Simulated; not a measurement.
**Work function of Sc(0001): what the settings cost and change**

How far do cutoff, k-mesh and smearing move the work function of Sc(0001)?

Main program and level: unnamed code; plane-wave DFT, PBE, built-in PAW.

## Step 1: Starting point

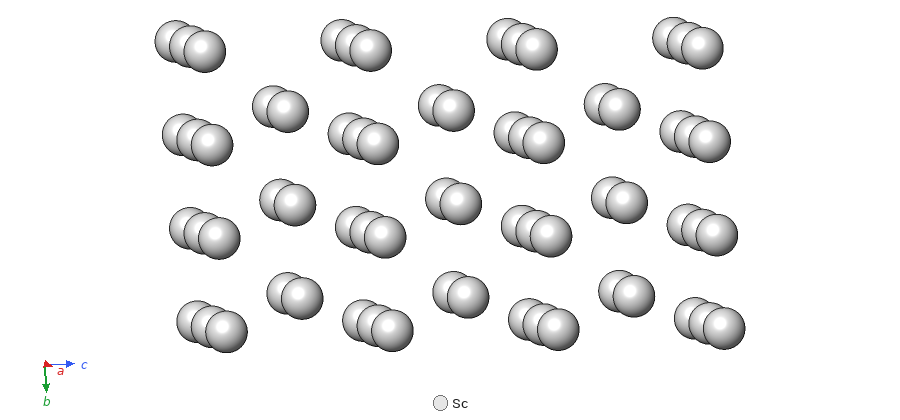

The starting structure, seen from the side, with the c axis across the page (scandium white). 2×3×1 cells are drawn. Some periodic images of atoms are drawn too.

The cell holds 7 atoms: 7 Sc. Cell: a = 3.310 Å, b = 3.310 Å, c = 33.828 Å, α = 90.0°, β = 90.0°, γ = 60.0°. Vacuum lies along c.

## Step 2: Slab, setting cutoff 200 eV

A work function rests on the faint tail of the density, so the SCF threshold is tight. The cutoff is raised first; then mesh and smearing are varied at the default cutoff.

File input.yaml:

```yaml
crystal:
  lattice:
    - [3.31, 0.0, 0.0]
    - [1.655, 2.8665440865, 0.0]
    - [0.0, 0.0, 33.82842]
  atoms:
    - { symbol: Sc, position: [0.0, 0.0, 0.2660484882] }
    - { symbol: Sc, position: [0.6666666667, 0.6666666667, 0.3440323255] }
    - { symbol: Sc, position: [0.0, 0.0, 0.4220161627] }
    - { symbol: Sc, position: [0.6666666667, 0.6666666667, 0.5] }
    - { symbol: Sc, position: [0.0, 0.0, 0.5779838373] }
    - { symbol: Sc, position: [0.6666666667, 0.6666666667, 0.6559676745] }
    - { symbol: Sc, position: [0.0, 0.0, 0.7339515118] }
kpoints:
  mp_grid: { grid: [14, 14, 1] }
hamiltonian:
  xc: pbe
scf:
  occupations: { method: fermi_dirac, width: 0.1 }
  convergence: { dr2_threshold: 1.0e-09 }
efield:
  axis: 3
  dipole_correction: true
  ramp_position: 0.97
  ramp_width: 0.06
basis:
  ecutwfc: "200 eV"
output:
  write_potential: true
  write_density: true
  volumetric_format: npy
  elf: true
```

The run is started by

```sh
$ dft run input.yaml --threads 2 --pin off --max-ram 3072MiB --backend cpu --events-out ev --progress --plain --runs-dir out
```

Numbers of over 12 decimals in the logs are rounded to 6 here.

Output:

```text
Warning: basis.ecutwfc = 200 eV is below the records' recommended 420 eV, and the density's cutoff is lower with it unless basis.ecutrho_ratio is high enough to keep the records' density cutoff: compare with a run at a higher cutoff
Engine: dft, aarch64-unknown-linux-gnu
Pseudopotentials: kind: paw
Pseudopotential: Sc, paw, valence charge 11, recommended cutoff 420 eV (normal), Sc.paw
Functional definition: PBE
  parameter kappa = 0.804
  parameter beta = 0.066725
  exchange = pbe_x(kappa = kappa, mu = beta*pi^2/3)
  correlation = pbe_c(beta = beta)
Crystal: 7 atoms, lattice volume = 320.973 Å³
Basis set: ecut = 200 eV, 2071 PW (Γ)
Bands: 47, of which v1, the nominal top of the filled ones, is band 39 counted from 1 (38 counted from 0)
Symmetry: 6 space group operations
k-points: 24 of 196 (time reversal used)
Non-local potential: Sc, projectors of the file, l = 0: 3, l = 1: 2, l = 2: 3, l = 3: 1
PAW form: soft (Blöchl's): semilocal exchange-correlation on the pseudo side does not see the compensation charge
PAW one-centre angular grid: Sc, 590 points (default); XC on 64 Gauss nodes
Initial density: superposition of atomic densities (neutral atoms: chi_scale 0, normalization atom), corrected by the library's trained network
Initial wavefunctions: pseudopotential atomic-orbital guess
Functional: x = pbe(κ = 0.804, μ = 0.219515), c = pbe(β = 0.066725)
SCF iter   1: F=—  HF=-14933.523907 eV  |F-HF|=—  |Δ(HF+E_count)|=         —  Δρ=3.11e-2  dr2=1.47e0  ethr=1.77e-3  p=-0.000 e·Å  D=-3.82e-14 V/Å  ΔV_dip=0.00 eV  dr2_dipole=5.14e-7  V_vac-E_F(+/−)=3.29/3.29 eV  ⟨swp⟩=7.8  Hψ=11096  notcnv=0
efield: sawtooth ramp at fractional position 0.9700 (set: `efield.ramp_position`, or a place that a band, a saddle search or an elastic batch's reference lends), width 0.0600; the density the first Hamiltonian is built on has a dipole p = -0.000 e·Å; the dipole correction subtracts the counter field D = -3.82e-14 V/Å, which shifts the + side's vacuum level by +0.00 eV against the − side's; the planar-averaged density in the ramp window peaks in size at 2.8e-5 e/Å³
automatic band count: the SCF goes on with 55 bands, as 47 were too few: the levels above may hold too much charge
preconditioner: auto → LDOS  [metal: Δε(μ)=0.002 eV  Ē_g=2.660 eV  σ=0.100 eV  W_gap=0.00  n_scr=22 (ndim 8)  ℏωp=9.5 eV  f_vac=0.407  D(μ)=15.54/eV (n_scr^D=156)  β→1.0]
SCF iter   2: F=—  HF=-14932.981746 eV  |F-HF|=—  |Δ(HF+E_count)|=   5.42e-1  Δρ=1.51e-2  dr2=6.93e-1  ethr=1.77e-3  p=-0.000 e·Å  D=-4.29e-6 V/Å  ΔV_dip=0.00 eV  dr2_dipole=1.54e-6  V_vac-E_F(+/−)=3.68/3.68 eV  ⟨swp⟩=3.2  Hψ=3064  notcnv=0
SCF iter   3: F=—  HF=-14932.786498 eV  |F-HF|=—  |Δ(HF+E_count)|=   1.95e-1  Δρ=1.18e-3  dr2=7.38e-3  ethr=9.00e-4  p=0.000 e·Å  D=1.24e-8 V/Å  ΔV_dip=-0.00 eV  dr2_dipole=8.25e-8  V_vac-E_F(+/−)=3.63/3.63 eV  ⟨swp⟩=2.6  Hψ=2458  notcnv=0
SCF iter   4: F=—  HF=-14932.787356 eV  |F-HF|=—  |Δ(HF+E_count)|=   8.58e-4  Δρ=4.02e-4  dr2=3.04e-3  ethr=9.59e-6  p=0.000 e·Å  D=7.92e-8 V/Å  ΔV_dip=-0.00 eV  dr2_dipole=1.55e-9  V_vac-E_F(+/−)=3.68/3.68 eV  ⟨swp⟩=1.9  Hψ=1509  notcnv=0
SCF iter   5: F=—  HF=-14932.787348 eV  |F-HF|=—  |Δ(HF+E_count)|=   7.63e-6  Δρ=1.26e-4  dr2=1.30e-4  ethr=3.95e-6  p=-0.000 e·Å  D=-8.59e-8 V/Å  ΔV_dip=0.00 eV  dr2_dipole=1.19e-9  V_vac-E_F(+/−)=3.69/3.69 eV  ⟨swp⟩=1.2  Hψ=1325  notcnv=0
SCF iter   6: F=—  HF=-14932.787366 eV  |F-HF|=—  |Δ(HF+E_count)|=   1.77e-5  Δρ=5.43e-5  dr2=2.90e-5  ethr=1.68e-7  p=-0.000 e·Å  D=-5.11e-8 V/Å  ΔV_dip=0.00 eV  dr2_dipole=2.80e-11  V_vac-E_F(+/−)=3.70/3.71 eV  ⟨swp⟩=2.0  Hψ=1548  notcnv=0
SCF iter   7: F=—  HF=-14932.787371 eV  |F-HF|=—  |Δ(HF+E_count)|=   4.94e-6  Δρ=4.00e-5  dr2=1.14e-5  ethr=3.76e-8  p=0.000 e·Å  D=5.51e-9 V/Å  ΔV_dip=-0.00 eV  dr2_dipole=4.85e-12  V_vac-E_F(+/−)=3.71/3.71 eV  ⟨swp⟩=2.0  Hψ=1899  notcnv=0
SCF iter   8: F=—  HF=-14932.787370 eV  |F-HF|=—  |Δ(HF+E_count)|=   7.98e-7  Δρ=9.57e-6  dr2=5.69e-7  ethr=1.48e-8  p=-0.000 e·Å  D=-1.34e-8 V/Å  ΔV_dip=0.00 eV  dr2_dipole=1.57e-12  V_vac-E_F(+/−)=3.71/3.71 eV  ⟨swp⟩=2.3  Hψ=1933  notcnv=0
SCF iter   9: F=—  HF=-14932.787376 eV  |F-HF|=—  |Δ(HF+E_count)|=   5.75e-6  Δρ=3.31e-6  dr2=4.61e-8  ethr=7.39e-10  p=0.000 e·Å  D=1.85e-8 V/Å  ΔV_dip=-0.00 eV  dr2_dipole=9.86e-17  V_vac-E_F(+/−)=3.71/3.71 eV  ⟨swp⟩=2.0  Hψ=1667  notcnv=0
SCF iter  10: F=—  HF=-14932.787376 eV  |F-HF|=—  |Δ(HF+E_count)|=   3.71e-8  Δρ=1.32e-6  dr2=8.88e-9  ethr=5.99e-11  p=0.000 e·Å  D=3.13e-8 V/Å  ΔV_dip=-0.00 eV  dr2_dipole=1.01e-12  V_vac-E_F(+/−)=3.71/3.71 eV  ⟨swp⟩=2.1  Hψ=2111  notcnv=0
SCF iter  11: F=-14932.787376 eV  HF=-14932.787376 eV  |F-HF|=4.26e-10  |Δ(HF+E_count)|=   6.05e-9  Δρ=4.63e-7  dr2=9.74e-10  ethr=1.30e-12  p=0.000 e·Å  D=2.29e-8 V/Å  ΔV_dip=-0.00 eV  dr2_dipole=1.26e-13  V_vac-E_F(+/−)=3.71/3.71 eV  ⟨swp⟩=3.4  Hψ=4121  notcnv=0
WARN: efield: at this solve's end the planar-averaged density reaches 1.70e-5 e/Å³ inside the ramp window [0.9404, 0.0596] (bound 1e-5 e/Å³), and 1.36e-5 e/Å³ on another of its planes; the window's nearer edge stands 6.99 Å from this solve's nearest atom along the axis. Its work functions, free energy, forces, stress, dipole, levels and responses can be off, and this figure does not tell by how much. A short vacuum, a low `basis.ecutwfc` or `basis.ecutrho_ratio` and negative occupations (`scf.occupations.method`) can put density there. See the manual's quickstart, § The vacuum guard
SCF 1 converged in 11 iterations: F = -14932.787376 eV  dr2 = 9.74e-10
  greatest PAW one-centre occupation: 1.050 electrons in one spin orbital (limit 2), on the Sc atom at site 0 (counted from 0), in its partial waves of l = 1
WARN: The output density's exchange-correlation potential varies sharply where the density is thin. Do not read a vacuum level from v_tot or v_xc, or from such a field of the output density. On a cell that repeats whose density bears no net charge and no dipole along the vacuum's axis use v_es (v_loc + v_h of the components); under efield.dipole_correction with no amplitude use v_es + v_field, which holds any externa [...]
SCF converged after 11 iterations
Free energy (F): -14932.787376 eV
Harris-Foulkes:  -14932.787376 eV  (|F-HF|=4.26e-10)
Internal energy: -14932.275705 eV  (E = F + TS)
E sigma→0 (E₀):  -14932.531541 eV
Entropy (-TS):   -0.511671 eV (-73.096 meV/atom)
Fermi energy:    3.437122 eV
Dipole field:    D = -0.000000 V/Å  (p = -0.000001 e·Å, saw-weighted, corrected)
Work function:   Φ+ = 3.7134 eV   Φ− = 3.7144 eV
Levels:          The Fermi level and band energies are counted from a zero that moves with the ramp; work functions are not
Vacuum region:   at the solve's end the planar-averaged density reaches 1.70e-5 e/Å³ inside the ramp window [0.9404, 0.0596] (bound 1e-5 e/Å³), and 1.36e-5 e/Å³ on another of its planes
--- Per-component energies (eV) ---
  E_band       = -1667.715878
  E_kinetic    = 1843.462562
  E_local      = -72801.023920  (includes V_loc(G=0)·N_el)
  E_nonlocal   = 550.386727
  E_hartree    = 35230.397652
  E_xc         = -732.892653
  E_vxc        = -907.369808  (∫ρ·V_xc dr)
  E_paw        = -6679.791191  (= ΣΔE_a)
  E_vpaw       = -813.970560  (= ΣTr[D̂ρ^β])
  E_aug_tail   = -0.000284  (compensation charges beyond the density's cutoff)
  E_efield     = 0.000000  (sawtooth field / dipole correction)
  E_vefield    = 0.000000  (∫n·V_field dr)
  E_ewald      = 27657.185401
  E_smearing   = -0.511671  (= −TS)
  E_closure    = 0.000000  (closes the sum)
  Σ components = -14932.787376   (vs F -14932.787376, Δ=0.00e0)
--- Band table (eV; the first three rows and the last of 24) ---
  k-point 0: bands = [... 35 lower, 3.5156, 3.5501, 3.8678, 3.8722, 4.1095, 4.4469, 4.7719, 4.7719, ... 12 higher]
  k-point 1: bands = [... 35 lower, 3.5403, 3.5590, 3.8040, 3.8269, 4.0905, 4.4404, 4.6632, 4.6944, ... 12 higher]
  k-point 2: bands = [... 35 lower, 3.5207, 3.5417, 3.6100, 3.7441, 4.0427, 4.3972, 4.4213, 4.4667, ... 12 higher]
  k-point 23: bands = [... 35 lower, 2.9675, 3.0432, 3.1251, 3.1858, 3.3857, 3.5138, 3.6502, 3.8195, ... 12 higher]
```

Elapsed: 14 s, on 2 threads of Arm Neoverse V2, shared host; peak memory 0.43 GiB; 27 s of CPU time.

In the SCF lines HF is the Harris–Foulkes energy and dr2 the Hartree energy of the density residual, in eV; the loop may stop once dr2 is under the threshold and the program's other checks hold. Hψ counts applications of the Hamiltonian.

Numbers from this step:

- energy at zero smearing: -14932.5315 eV
- work function, upper face: 3.713 eV

Running mean over 2.638 Å of the planar mean; the ramp of the sawtooth is left out. The electron's electrostatic potential energy less the Fermi level by z:

```csv
z (Å),electron's electrostatic potential energy less the Fermi level (eV)
5.0,3.65
7.5,-0.487
10.0,-5.32
12.5,-5.27
15.0,-5.30
17.5,-5.29
20.0,-5.30
22.5,-5.22
25.0,-5.56
27.5,3.17
30.0,3.69
```

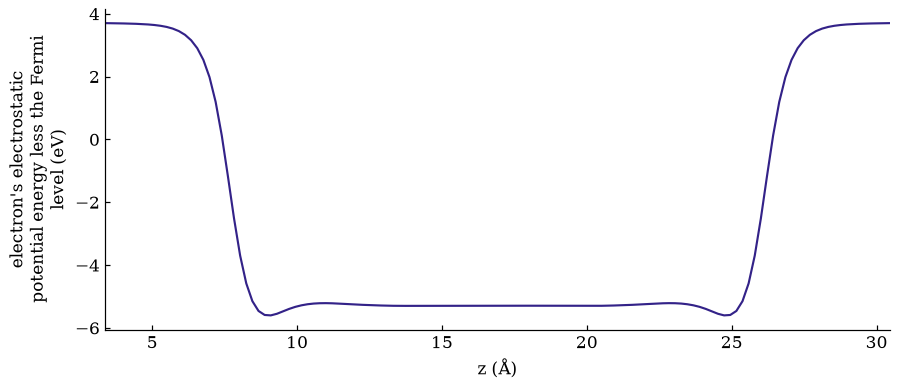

Electron's electrostatic potential energy less the Fermi level against z.

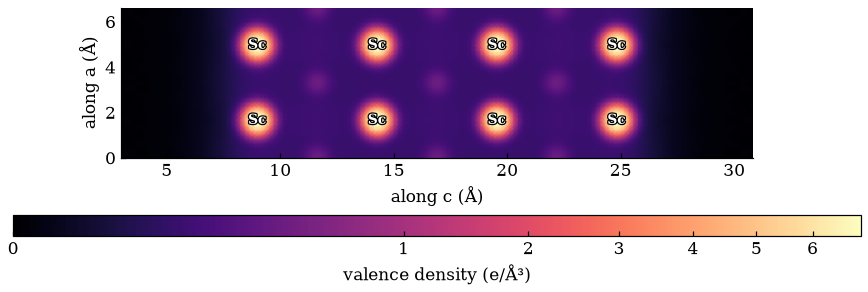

Valence density in the ca plane at fractional y = 0.000, with atoms of Sc within 0.2 Å of it. It is the smooth field of the valence electrons, not physical close to the nuclei. The map starts off the cell's origin, so that atoms lie inside it. The colour scale is stretched toward low values. The far vacuum is left out of the map.

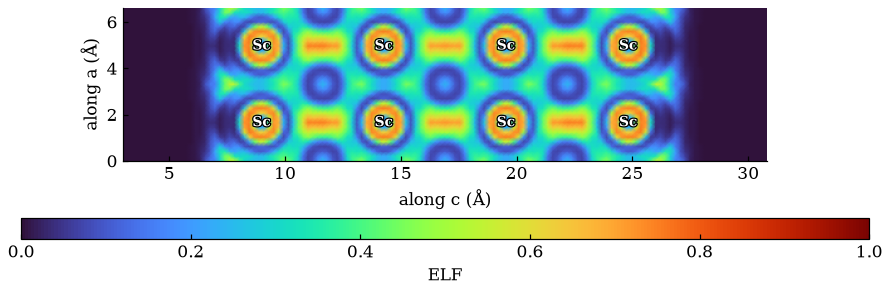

ELF in the ca plane at fractional y = 0.000, with atoms of Sc within 0.2 Å of it. It is the smooth field of the valence electrons, not physical close to the nuclei. The map starts off the cell's origin, so that atoms lie inside it. The far vacuum is left out of the map.

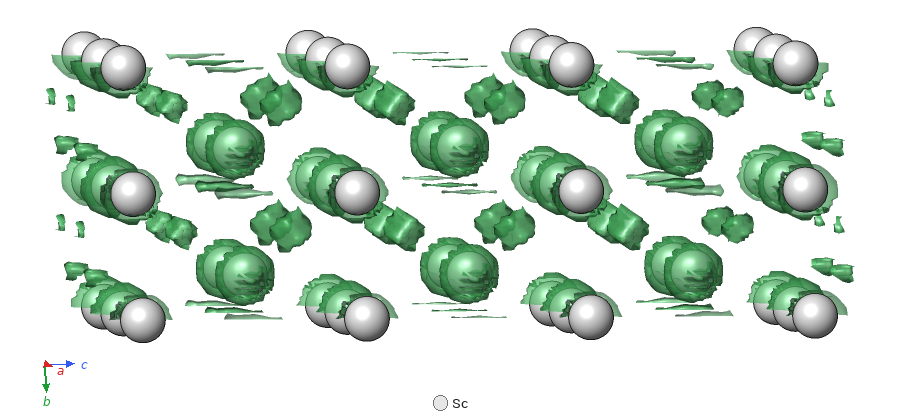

Surface of ELF = 0.69. 2×2×1 cells are drawn.

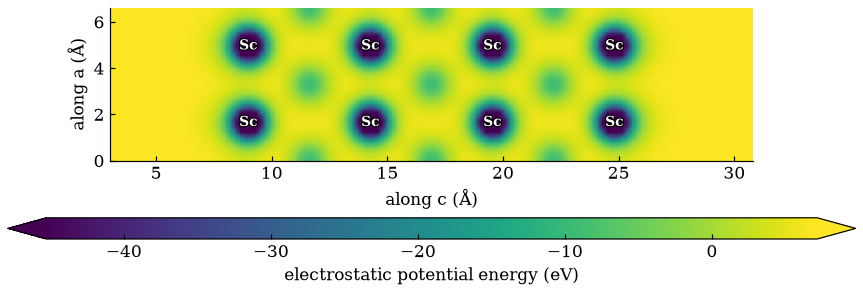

Electrostatic potential energy in the ca plane at fractional y = 0.000, with atoms of Sc within 0.2 Å of it. With pseudopotentials it is smooth inside the atoms' cores, unlike the true potential. The map starts off the cell's origin, so that atoms lie inside it. The far vacuum is left out of the map.

The work function is 3.713 eV.

## Step 3: Run

Edit input.yaml of step 2 so:

```diff
@@ -26,3 +26,3 @@
 basis:
-  ecutwfc: "200 eV"
+  ecutwfc: "300 eV"
 output:
@@ -31,2 +31 @@
   volumetric_format: npy
-  elf: true
```

Output:

```text
[...]
Crystal: 7 atoms, lattice volume = 320.973 Å³
Basis set: ecut = 300 eV, 3839 PW (Γ)
Bands: 47, of which v1, the nominal top of the filled ones, is band 39 counted from 1 (38 counted from 0)
Symmetry: 6 space group operations
k-points: 24 of 196 (time reversal used)
[...]
k-point 0: bands = [... 35 lower, 3.5193, 3.5214, 3.8344, 3.9269, 4.1691, 4.4991, 4.7962, 4.7962, ... 12 higher]
  k-point 1: bands = [... 35 lower, 3.5277, 3.5325, 3.7570, 3.8738, 4.1361, 4.4791, 4.6709, 4.6979, ... 12 higher]
  k-point 2: bands = [... 35 lower, 3.4997, 3.5082, 3.5883, 3.7710, 4.0684, 4.3971, 4.4206, 4.4645, ... 12 higher]
  k-point 23: bands = [... 35 lower, 2.9806, 3.0268, 3.1396, 3.1932, 3.3986, 3.5296, 3.6487, 3.8203, ... 12 higher]
[key lines of the parts left out:]
SCF converged after 10 iterations
Free energy (F): -14949.219016 eV
Fermi energy:    3.427505 eV
Dipole field:    D = 0.000000 V/Å  (p = 0.000001 e·Å, saw-weighted, corrected)
Work function:   Φ+ = 3.6468 eV   Φ− = 3.6469 eV
```

The job ended after 20 s (2 threads; peak memory 0.56 GiB; 40 s of CPU time).

The work function is 3.647 eV, -0.067 eV from the run “cutoff 200 eV”, at 1.5 times its CPU time.

## Step 4: Run

Edit input.yaml of step 3 so:

```diff
@@ -26,3 +26,3 @@
 basis:
-  ecutwfc: "300 eV"
+  ecutwfc: "420 eV"
 output:
```

Output:

```text
[...]
Crystal: 7 atoms, lattice volume = 320.973 Å³
Basis set: ecut = 420 eV, 6413 PW (Γ)
Bands: 47, of which v1, the nominal top of the filled ones, is band 39 counted from 1 (38 counted from 0)
Symmetry: 6 space group operations
k-points: 24 of 196 (time reversal used)
[...]
k-point 0: bands = [... 35 lower, 3.5195, 3.5220, 3.8338, 3.9277, 4.1705, 4.5001, 4.7979, 4.7979, ... 12 higher]
  k-point 1: bands = [... 35 lower, 3.5276, 3.5327, 3.7558, 3.8740, 4.1374, 4.4799, 4.6723, 4.6992, ... 12 higher]
  k-point 2: bands = [... 35 lower, 3.4993, 3.5074, 3.5882, 3.7722, 4.0694, 4.3986, 4.4223, 4.4658, ... 12 higher]
  k-point 23: bands = [... 35 lower, 2.9804, 3.0280, 3.1397, 3.1933, 3.3987, 3.5293, 3.6490, 3.8203, ... 12 higher]
[key lines of the parts left out:]
SCF converged after 10 iterations
Free energy (F): -14949.386588 eV
Fermi energy:    3.428108 eV
Dipole field:    D = -0.000000 V/Å  (p = -0.000000 e·Å, saw-weighted, corrected)
Work function:   Φ+ = 3.6468 eV   Φ− = 3.6468 eV
```

Elapsed: 30 s, on 2 threads; peak memory 0.79 GiB; 59 s of CPU time.

The work function is 3.647 eV, -0.067 eV from the run “cutoff 200 eV”, at 2.2 times its CPU time.

## Step 5: Run

Edit input.yaml of step 4 so:

```diff
@@ -26,3 +26,3 @@
 basis:
-  ecutwfc: "420 eV"
+  ecutwfc: "600 eV"
 output:
```

Output:

```text
[...]
Crystal: 7 atoms, lattice volume = 320.973 Å³
Basis set: ecut = 600 eV, 10803 PW (Γ)
Bands: 47, of which v1, the nominal top of the filled ones, is band 39 counted from 1 (38 counted from 0)
Symmetry: 6 space group operations
k-points: 24 of 196 (time reversal used)
[...]
k-point 0: bands = [... 35 lower, 3.5194, 3.5219, 3.8338, 3.9276, 4.1704, 4.5000, 4.7978, 4.7978, ... 12 higher]
  k-point 1: bands = [... 35 lower, 3.5275, 3.5326, 3.7557, 3.8740, 4.1373, 4.4798, 4.6721, 4.6991, ... 12 higher]
  k-point 2: bands = [... 35 lower, 3.4992, 3.5073, 3.5881, 3.7721, 4.0694, 4.3985, 4.4222, 4.4657, ... 12 higher]
  k-point 23: bands = [... 35 lower, 2.9804, 3.0279, 3.1396, 3.1932, 3.3986, 3.5292, 3.6490, 3.8202, ... 12 higher]
[key lines of the parts left out:]
SCF converged after 10 iterations
Free energy (F): -14949.392419 eV
Fermi energy:    3.428039 eV
Dipole field:    D = -0.000000 V/Å  (p = -0.000001 e·Å, saw-weighted, corrected)
Work function:   Φ+ = 3.6468 eV   Φ− = 3.6468 eV
```

Run time: 53 s. Hardware: 2 threads; peak memory 1.2 GiB.

The work function is 3.647 eV, +0.000 eV from the run “cutoff 420 eV”, at 1.8 times its CPU time.

## Step 6: Slab

Edit input.yaml of step 5 so:

```diff
@@ -14,3 +14,3 @@
 kpoints:
-  mp_grid: { grid: [14, 14, 1] }
+  mp_grid: { grid: [2, 2, 1] }
 hamiltonian:
@@ -25,4 +25,2 @@
   ramp_width: 0.06
-basis:
-  ecutwfc: "600 eV"
 output:
```

Output:

```text
[...]
Crystal: 7 atoms, lattice volume = 320.973 Å³
Basis set: ecut = 420 eV, 6413 PW (Γ)
Bands: 47, of which v1, the nominal top of the filled ones, is band 39 counted from 1 (38 counted from 0)
Symmetry: 6 space group operations
k-points: 2 of 4
[...]
Fermi energy:    3.323208 eV
Dipole field:    D = -0.000001 V/Å  (p = -0.000001 e·Å, saw-weighted, corrected)
Work function:   Φ+ = 3.9196 eV   Φ− = 3.9196 eV
[...]
--- Band table (eV) ---
  k-point 0: bands = [... 35 lower, 3.3095, 3.3118, 3.8204, 3.9399, 4.1956, 4.5268, 4.8554, 4.8985, ... 4 higher]
  k-point 1: bands = [... 35 lower, 2.8477, 3.0324, 3.1823, 3.1905, 3.3662, 3.3765, 3.8354, 3.8362, ... 4 higher]
[key lines of the parts left out:]
SCF converged after 13 iterations
Free energy (F): -14951.443214 eV
```

Run time: 1.9 s. Hardware: 2 threads; peak memory 0.46 GiB.

The work function is 3.920 eV, +0.273 eV from the run “cutoff 420 eV”, at 0.057 times its CPU time.

## Step 7: Run

Edit input.yaml of step 6 so:

```diff
@@ -14,3 +14,3 @@
 kpoints:
-  mp_grid: { grid: [2, 2, 1] }
+  mp_grid: { grid: [5, 5, 1] }
 hamiltonian:
```

Output:

```text
[...]
Crystal: 7 atoms, lattice volume = 320.973 Å³
Basis set: ecut = 420 eV, 6413 PW (Γ)
Bands: 47, of which v1, the nominal top of the filled ones, is band 39 counted from 1 (38 counted from 0)
Symmetry: 6 space group operations
k-points: 5 of 25 (time reversal used)
[...]
k-point 0: bands = [... 35 lower, 3.5305, 3.5331, 3.8285, 3.9251, 4.1690, 4.4968, 4.8038, 4.8038, ... 4 higher]
  k-point 1: bands = [... 35 lower, 3.3544, 3.4056, 3.5128, 3.7044, 3.9939, 4.1437, 4.1769, 4.2340, ... 4 higher]
  k-point 2: bands = [... 35 lower, 2.9122, 3.0572, 3.2184, 3.3205, 3.4357, 3.4660, 3.8352, 3.8442, ... 4 higher]
  k-point 4: bands = [... 35 lower, 2.9901, 3.0506, 3.2073, 3.2244, 3.4368, 3.4942, 3.8817, 3.8953, ... 4 higher]
[key lines of the parts left out:]
SCF converged after 10 iterations
Free energy (F): -14949.384232 eV
Fermi energy:    3.422439 eV
Dipole field:    D = -0.000002 V/Å  (p = -0.000003 e·Å, saw-weighted, corrected)
Work function:   Φ+ = 3.6515 eV   Φ− = 3.6514 eV
```

Elapsed: 5.2 s, on 2 threads; peak memory 0.49 GiB.

The work function is 3.651 eV, +0.005 eV from the run “cutoff 420 eV”, at 0.17 times its CPU time.

(Continued in part 2 of 2.)

[Logs are printed without paths, hosts, clocks, repeated set-up lines and the standing remarks that a program may print on its own settings, such as how far it seeks lower states.]

[Hosts, paths, dates, database ids (printed as entryN), source tags and the programs' standing remarks are cut or masked in the printed files.]

[Maps of the electrostatic potential energy from the program leave out the sawtooth potential of an applied field or a dipole correction, so their vacuum need not be flat; planar profiles and work functions include it.]
